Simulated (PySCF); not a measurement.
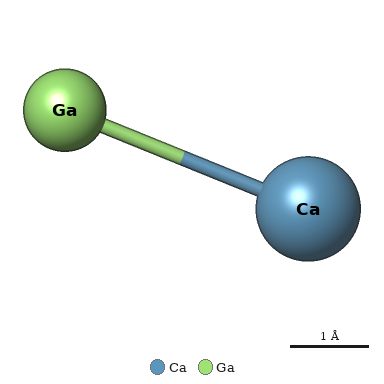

A diatomic species, drawn at its revPBE/3-21G (UKS) bond length. The species is neutral and a spin doublet. Singly occupied orbitals: π↑. Program: PySCF 2.14.0; non-relativistic.

Give the equilibrium distance, the harmonic wavenumber and the dissociation energy to ground-configuration atoms with CCSD(T)/3-21G (ROHF); MP2/3-21G (ROHF); PBE/3-21G (UKS); PBE0/3-21G (UKS); r2SCANh/3-21G (UKS); revPBE/3-21G (UKS).

The species is CaGa.

```csv
level,r_e (Å),ω_e (cm⁻¹),D_e (eV)
CCSD(T)/3-21G (ROHF),3.703,72,0.14
MP2/3-21G (ROHF),3.750,67,0.13
PBE/3-21G (UKS),3.361,127,0.57
PBE0/3-21G (UKS),3.401,119,0.46
r2SCANh/3-21G (UKS),3.359,129,0.56
revPBE/3-21G (UKS),3.403,122,0.48
```

The determinant isn't a pure spin state (⟨S²⟩ up to 0.95).
